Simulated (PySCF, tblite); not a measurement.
# C4H4AlBrO: geometry, infrared bands and NMR shifts

Wanted: the infrared bands and NMR shifts of C4H4AlBrO (`C#CC(=C)[O][AlH][Br]`), by calculation.

The runs use tblite 0.8.0 and PySCF 2.14.0, with density-fitted response routines of our own; the level of theory stands in each step. All values are computed, except where a source is named. Atoms are numbered from 0 throughout.

## Step 1: Starting geometry

11 atoms, charge 0, multiplicity 1; geometry from: force field or distance geometry start.

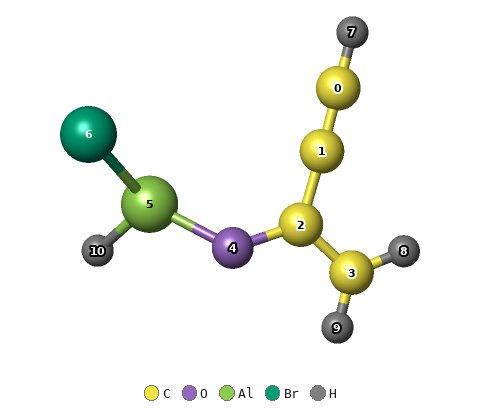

As it starts; carbon yellow, oxygen purple, aluminium green, bromine teal, hydrogen grey, atoms numbered.

## Step 2: Geometry optimisation with GFN2-xTB

What the job is given:

```
{"job": {"kind": "relax", "xc": "GFN2-xTB", "basis": "xTB"}, "charge": 0, "multiplicity": 1}
C     -1.362100    -0.382500     1.987800
C     -1.004100    -0.158500     0.843400
C     -0.546400     0.072500    -0.492100
C     -1.450500    -0.034800    -1.473600
O      0.745900     0.417600    -0.805900
Al     2.265300    -0.232700    -0.034300
Br     3.338100     1.111400     1.629700
H     -1.675600    -0.566500     2.999200
H     -2.445600    -0.314100    -1.170200
H     -1.141000     0.131600    -2.476000
H      3.281400    -1.001300    -1.034000
```

Run with:

```sh
$ OMP_NUM_THREADS=1 python probes_run.py task.json out
```

One launch serves the whole session: the jobs run in the order shown.

Log:

```text
step      E/eV     max force
  0    -539.53389    3.095
  1    -539.78558    3.040
  2    -540.06654    3.967
  3    -540.34737    1.456
  4    -540.41517    0.751
  5    -540.44666    0.529
  6    -540.46991    0.413
  7    -540.48841    0.405
  8    -540.50653    0.406
  9    -540.51520    0.275
 10    -540.52077    0.195
 11    -540.52516    0.231
 12    -540.53163    0.352
 13    -540.54229    0.465
 14    -540.55628    0.448
 15    -540.57185    0.361
 16    -540.58693    0.285
 17    -540.59716    0.195
 18    -540.60186    0.171
 19    -540.60476    0.125
 20    -540.60777    0.203
 21    -540.61093    0.243
 22    -540.61383    0.190
 23    -540.61579    0.121
 24    -540.61716    0.153
 25    -540.61846    0.133
 26    -540.61959    0.094
 27    -540.62061    0.111
 28    -540.62179    0.109
 29    -540.62329    0.143
 30    -540.62502    0.142
 31    -540.62645    0.093
 32    -540.62757    0.088
 33    -540.62875    0.130
 34    -540.63030    0.171
 35    -540.63177    0.148
 36    -540.63275    0.083
 37    -540.63359    0.078
 38    -540.63485    0.117
 39    -540.63684    0.176
 40    -540.63936    0.176
 41    -540.64154    0.091
 42    -540.64282    0.085
 43    -540.64364    0.088
 44    -540.64476    0.128
 45    -540.64602    0.112
 46    -540.64708    0.088
 47    -540.64797    0.082
 48    -540.64890    0.083
 49    -540.64979    0.102
 50    -540.65052    0.061
 51    -540.65087    0.071
 52    -540.65110    0.053
 53    -540.65142    0.054
 54    -540.65226    0.081
 55    -540.65285    0.076
 56    -540.65328    0.041
 57    -540.65345    0.027
 58    -540.65354    0.025
 59    -540.65363    0.026
 60    -540.65373    0.032
 61    -540.65384    0.029
 62    -540.65397    0.035
 63    -540.65409    0.040
 64    -540.65423    0.043
 65    -540.65439    0.036
 66    -540.65455    0.034
 67    -540.65468    0.055
 68    -540.65480    0.052
 69    -540.65490    0.039
 70    -540.65499    0.022
 71    -540.65506    0.020
 72    -540.65512    0.029
 73    -540.65517    0.028
 74    -540.65521    0.017
 75    -540.65523    0.007
```

Hardware: 1 thread of Arm Neoverse N1, shared host.

The steps of the relaxation: (not every step is listed)

| step | energy from step 0 (eV) | largest force (eV/Å) |
| --- | --- | --- |
| 0 | 0.0000 | 3.0950 |
| 1 | -0.2517 | 3.0403 |
| 2 | -0.5326 | 3.9668 |
| 3 | -0.8135 | 1.4561 |
| 4 | -0.8813 | 0.7513 |
| 5 | -0.9128 | 0.5287 |
| 6 | -0.9360 | 0.4134 |
| 7 | -0.9545 | 0.4049 |
| 8 | -0.9726 | 0.4063 |
| 14 | -1.0224 | 0.4481 |
| 20 | -1.0739 | 0.2031 |
| 26 | -1.0857 | 0.0944 |
| 32 | -1.0937 | 0.0879 |
| 38 | -1.1010 | 0.1174 |
| 44 | -1.1109 | 0.1280 |
| 50 | -1.1166 | 0.0614 |
| 56 | -1.1194 | 0.0412 |
| 62 | -1.1201 | 0.0353 |
| 68 | -1.1209 | 0.0516 |
| 70 | -1.1211 | 0.0224 |
| 71 | -1.1212 | 0.0198 |
| 72 | -1.1212 | 0.0294 |
| 73 | -1.1213 | 0.0282 |
| 74 | -1.1213 | 0.0169 |
| 75 | -1.1213 | 0.0075 |

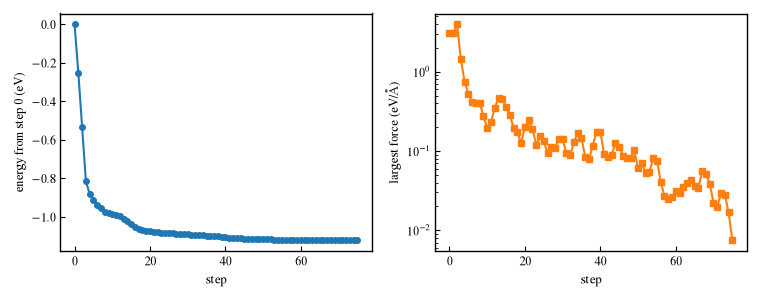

Energy and largest force along the relaxation.

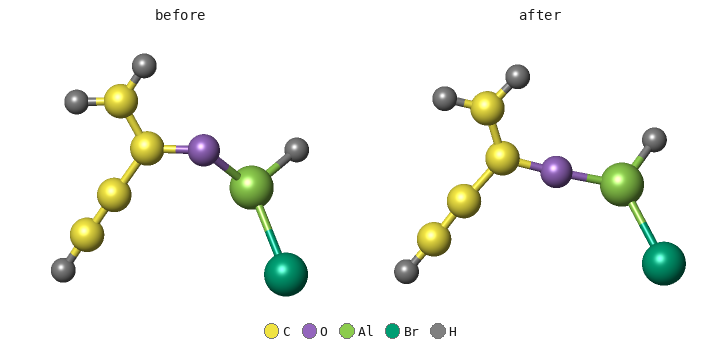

Before and after, at one scale.

Close pairs (by a distance rule), those that changed most:

| bond | before (Å) | after (Å) | change (Å) |
| --- | --- | --- | --- |
| O4–Al5 | 1.824 | 1.645 | -0.179 |
| Al5–Br6 | 2.393 | 2.246 | -0.147 |
| Al5–H10 | 1.619 | 1.507 | -0.112 |
| C0–H7 | 1.075 | 1.049 | -0.025 |
| C0–C1 | 1.220 | 1.200 | -0.019 |
| C3–H9 | 1.062 | 1.076 | +0.014 |
| C2–O4 | 1.374 | 1.362 | -0.012 |
| C1–C2 | 1.431 | 1.421 | -0.010 |

The final coordinates are the input of the step that follows.

## Step 3: Infrared spectrum with GFN2-xTB

What the job is given:

```
{"job": {"kind": "ir", "xc": "GFN2-xTB", "basis": "xTB"}, "charge": 0, "multiplicity": 1}
C     -1.661883    -0.418832     2.095633
C     -1.209280    -0.275901     0.993048
C     -0.585739    -0.105932    -0.272318
C     -1.271972    -0.030963    -1.408953
O      0.773464    -0.022485    -0.237562
Al     2.416860     0.023414    -0.283953
Br     3.663470     1.173591     1.187977
H     -2.096295    -0.542230     3.042878
H     -2.343825    -0.096139    -1.408081
H     -0.767751     0.096380    -2.351021
H      3.088376    -0.758309    -1.383612
```

Log:

```text
mode    cm-1     km/mol
  1      -4.3      1.95
  2      47.8      1.98
  3     102.6      3.07
  4     147.2      8.08
  5     169.4      0.43
  6     241.2      0.26
  7     385.8     19.79
  8     416.1     50.66
  9     438.2     39.03
 10     506.8      8.39
 11     548.4      1.19
 12     584.4     82.62
 13     657.0    218.50
 14     675.4     23.03
 15     708.3     10.89
 16     711.3      7.30
 17     853.3     31.71
 18     884.9     10.83
 19    1072.1     85.98
 20    1275.7    443.81
 21    1370.1     15.37
 22    1665.4    106.54
 23    1976.3    192.94
 24    2252.0      4.92
 25    3119.1      5.05
 26    3165.4     19.11
 27    3392.4      9.01
```

The strongest bands and the atoms that carry them (share of the mass-weighted mode):

| cm⁻¹ | km/mol | atoms |
| --- | --- | --- |
| 416 | 50.7 | H10 51 %, Al5 24 % |
| 438 | 39.0 | Al5 22 %, H10 22 %, O4 18 % |
| 584 | 82.6 | H10 53 % |
| 657 | 218.5 | H7 32 %, H10 30 %, Al5 23 % |
| 1072 | 86.0 | O4 38 %, H8 20 %, C3 16 % |
| 1276 | 443.8 | C2 54 %, O4 33 % |
| 1665 | 106.5 | C2 54 %, C3 40 % |
| 1976 | 192.9 | H10 96 % |

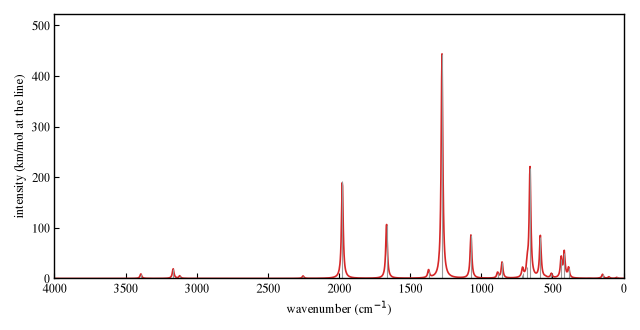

The infrared spectrum from these modes, unscaled. Lines are broadened to a width of 14 cm⁻¹ (Lorentzian).

## Step 4: Nuclear shieldings: PBE0/pcSseg-1

Settings changed since step 3:

```diff
@@ -1,2 +1,2 @@
-{"job": {"kind": "ir", "xc": "GFN2-xTB", "basis": "xTB"}, "charge": 0, "multiplicity": 1}
+{"job": {"kind": "nmr", "xc": "PBE0", "basis": "pcSseg-1"}, "charge": 0, "multiplicity": 1}
 C     -1.661883    -0.418832     2.095633
```

Method: GIAO PBE0/pcSseg-1 NMR shielding, non-relativistic, gas phase.

Log:

```text
coarse grid: 49472 points
cycle   1  E = -3045.5474179331  dE = -2.227e-01  |g| = 9.962e-01  |ddm| = 3.399e+00
cycle   2  E = -3045.4156733810  dE =  1.317e-01  |g| = 1.175e+00  |ddm| = 1.365e+00
cycle   3  E = -3045.6440738402  dE = -2.284e-01  |g| = 3.229e-01  |ddm| = 9.931e-01
cycle   4  E = -3045.6605555195  dE = -1.648e-02  |g| = 9.116e-02  |ddm| = 2.756e-01
cycle   5  E = -3045.6621257812  dE = -1.570e-03  |g| = 4.388e-02  |ddm| = 9.493e-02
cycle   6  E = -3045.6625594523  dE = -4.337e-04  |g| = 1.206e-02  |ddm| = 3.642e-02
cycle   7  E = -3045.6625897244  dE = -3.027e-05  |g| = 4.680e-03  |ddm| = 1.108e-02
cycle   8  E = -3045.6625953414  dE = -5.617e-06  |g| = 9.693e-04  |ddm| = 4.270e-03
final grid: 102496 points
cycle   9  E = -3045.6626213011  dE =  4.161e-07  |g| = 1.582e-03  |ddm| = 2.348e-03
cycle  10  E = -3045.6626193206  dE =  1.981e-06  |g| = 3.135e-03  |ddm| = 3.652e-03
cycle  11  E = -3045.6626219641  dE = -2.644e-06  |g| = 3.678e-04  |ddm| = 2.346e-03
cycle  12  E = -3045.6626219966  dE = -3.244e-08  |g| = 6.335e-05  |ddm| = 3.117e-04
cycle  13  E = -3045.6626219975  dE = -9.895e-10  |g| = 1.056e-05  |ddm| = 5.482e-05
converged SCF energy = -3045.6626219975

GIAO shielding tensors (ppm)
atom      isotropic    diamagn.    paramagn.     s11        s22        s33       span
  0 C      101.734     257.309    -155.574     41.853     48.406    214.945    173.091
  1 C      102.132     257.480    -155.349     -0.464      8.330    298.529    298.992
  2 C       40.653     244.953    -204.301    -64.670     82.901    103.727    168.396
  3 C       75.659     254.161    -178.502    -33.365    107.468    152.873    186.238
  4 O      179.212     399.952    -220.740     99.745    208.415    229.476    129.731
  5 Al     430.718     795.097    -364.378    392.938    393.960    505.257    112.319
  6 Br    2620.082    3124.996    -504.913   2315.202   2524.349   3020.696    705.494
  7 H       29.151      33.305      -4.154     24.917     25.341     37.195     12.278
  8 H       26.523      28.770      -2.247     23.628     25.216     30.724      7.096
  9 H       26.538      30.179      -3.641     23.281     25.160     31.174      7.893
 10 H       27.312      28.271      -0.959     22.321     25.321     34.293     11.972
```

Wall time 41 s (1 thread of Arm Neoverse N1, shared host); peak memory 0.73 GiB.

The references, computed at this level on geometries of the same kind, shield at (ppm): 1H TMS 31.72, 13C TMS 186.9, 17O H2O 336.1, 27Al AlH4- 490.0, 79Br HBr 2622. Their shielding less the atom's gives the shift. The references are single molecules in the gas phase, so shifts against H2O, NH3, PH3, H3PO4 or CFCl3 are not on the usual liquid scales and can be off by tens of ppm. Shifts against hydride references such as AlH4− lie on their own scale.

| atoms | environment | σ (ppm) | δ (ppm) |
| --- | --- | --- | --- |
| C2 | alkene carbon bearing oxygen | 40.7 | 146.3 |
| C3 | β carbon of an enol-ether or enamine type C=C | 75.7 | 111.3 |
| C0 | terminal alkyne carbon | 101.7 | 85.2 |
| C1 | alkyne carbon | 102.1 | 84.8 |
| H8 | hydrogen on a β carbon of an enol-ether or enamine type C=C | 26.52 | 5.19 |
| H9 | hydrogen on a β carbon of an enol-ether or enamine type C=C | 26.54 | 5.18 |
| H10 | hydrogen on an aluminium bonded to Br, O | 27.31 | 4.41 |
| H7 | hydrogen on a terminal alkyne carbon | 29.15 | 2.57 |
| O4 | oxygen bonded to C, Al | 179.2 | 156.9 |
| Al5 | aluminium bonded to Br, O, H | 430.7 | 59.2 |
| Br6 | bromine bonded to Al | 2620 | 2 |

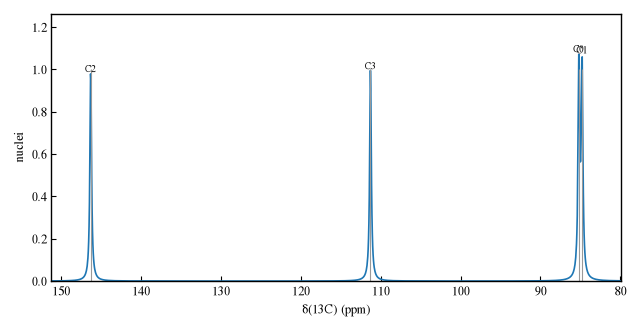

13C lines at the computed shifts, without couplings. Lines are broadened to a width of 0.25 ppm (Lorentzian).

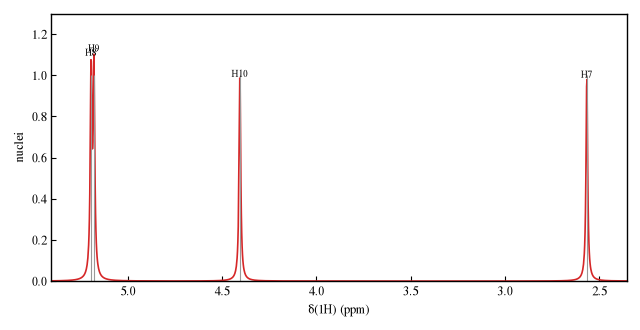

1H lines at the computed shifts, without couplings. Lines are broadened to a width of 0.01 ppm (Lorentzian).

Charges from the same density, by scheme (e):

| atoms | Mulliken | IAO | Hirshfeld | ESP fit |
| --- | --- | --- | --- | --- |
| C0 | -0.30 | -0.21 | -0.09 | -0.38 |
| C1 | 0.24 | -0.04 | -0.05 | -0.05 |
| C2 | 0.18 | 0.21 | 0.09 | 0.28 |
| C3 | -0.16 | -0.35 | -0.12 | -0.57 |
| O4 | -0.73 | -0.61 | -0.27 | -0.30 |
| Al5 | 1.02 | 0.98 | 0.55 | 0.75 |
| Br6 | -0.37 | -0.29 | -0.17 | -0.26 |

IAO charges:

| atom | value (e) |
| --- | --- |
| C0 | -0.21 |
| C1 | -0.04 |
| C2 | 0.21 |
| C3 | -0.35 |
| O4 | -0.61 |
| Al5 | 0.98 |
| Br6 | -0.29 |
| H7 | 0.21 |
| H8 | 0.17 |
| H9 | 0.16 |
| H10 | -0.23 |

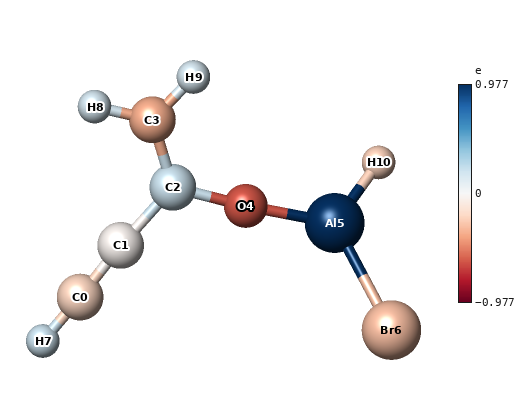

IAO charges, as colours on the atoms.

Mayer bond orders: C0–C1 2.44, C1–C2 1.01, C2–C3 1.86, C2–O4 0.90, O4–Al5 0.89, Al5–Br6 0.99.

## Step 5: Results

| quantity | value |
| --- | --- |
| strongest single infrared mode (GFN2-xTB) | 1276 cm⁻¹, 444 km/mol |
| zero-point energy (GFN2-xTB) | 39.1 kcal/mol |
| 13C shifts against TMS (PBE0/pcSseg-1) | 146.3, 111.3, 85.2, 84.8 ppm |
| 1H shifts against TMS (PBE0/pcSseg-1) | 5.19, 5.18, 4.41, 2.57 ppm |
| 17O shifts against H2O (PBE0/pcSseg-1) | 156.9 ppm |
| 27Al shifts against AlH4- (PBE0/pcSseg-1) | 59.2 ppm |
| 79Br shifts against HBr (PBE0/pcSseg-1) | 2 ppm |

In words: The optimisation took 75 steps and gained 1.121 eV; among the close pairs (by a distance rule), O4–Al5 changed most, from 1.824 to 1.645 Å. The lowest mode is slightly imaginary (4i cm⁻¹), a soft motion within the noise of the Hessian, so the minimum is not strictly shown. The strongest single mode, at 1276 cm⁻¹, moves mainly C2 and O4. GFN2-xTB is a fitted tight-binding method: band positions and strengths are rough. Its intensities can rank the bands wrongly. C2 (alkene carbon bearing oxygen) lies farthest downfield among carbon, at 146.3 ppm; an sp2 carbon further deshielded by the attached heteroatom. At PBE0/pcSseg-1: The largest span, 705 ppm, is at Br6, where the paramagnetic term is -505 ppm. Spin-orbit coupling is left out, which matters for shieldings and couplings at and beside the heavy atoms.
